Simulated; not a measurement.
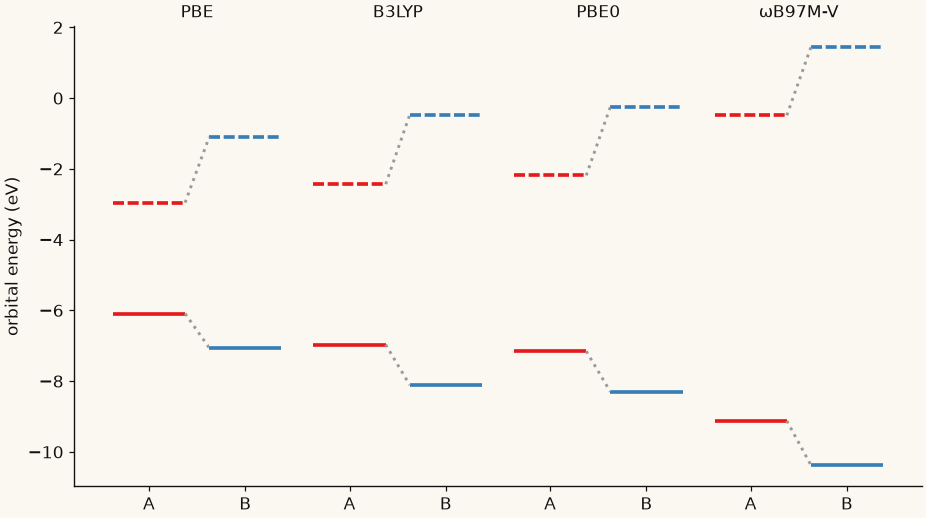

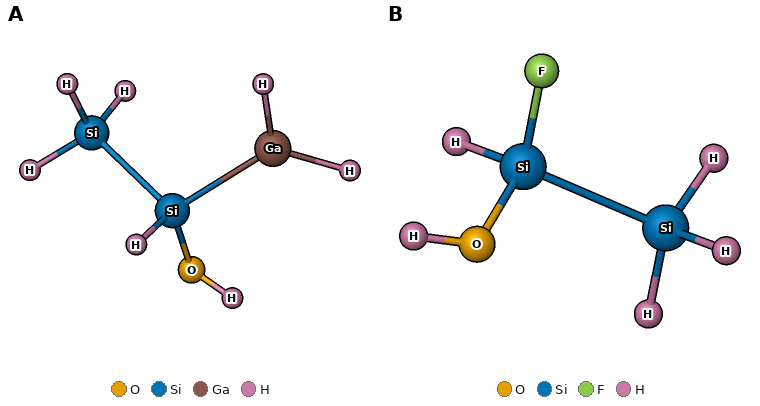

One change: A, GaSi₂H₇O (SMILES O[Si@H]([SiH3])[GaH2]), becomes B, Si₂H₅OF (SMILES O[Si@@H](F)[SiH3]). GaH₂ on Si is replaced by F. HOMO (solid) and LUMO (dashed) computed in def2-TZVPP at PBE0-D4/def2-TZVP geometries, both minima by their frequencies, gas phase. Empty levels above zero depend strongly on the basis.

### What does the change do to HOMO and LUMO?

PBE: the HOMO falls by 0.97 eV, the LUMO rises by 1.85 eV, and the separation goes from 3.14 to 5.96 eV. B3LYP: the HOMO falls by 1.14 eV, the LUMO rises by 1.96 eV, and the separation goes from 4.54 to 7.64 eV. PBE0: the HOMO falls by 1.15 eV, the LUMO rises by 1.93 eV, and the separation goes from 4.97 to 8.05 eV. ωB97M-V: the HOMO falls by 1.25 eV, the LUMO rises by 1.92 eV, and the separation goes from 8.63 to 11.81 eV.

### Do the functionals agree on the effect?

They agree on the direction for both levels; the HOMO shift lies between −1.25 and −0.97 eV and the LUMO shift between 1.85 and 1.96 eV, while the separations themselves differ by up to 5.8 eV between functionals.
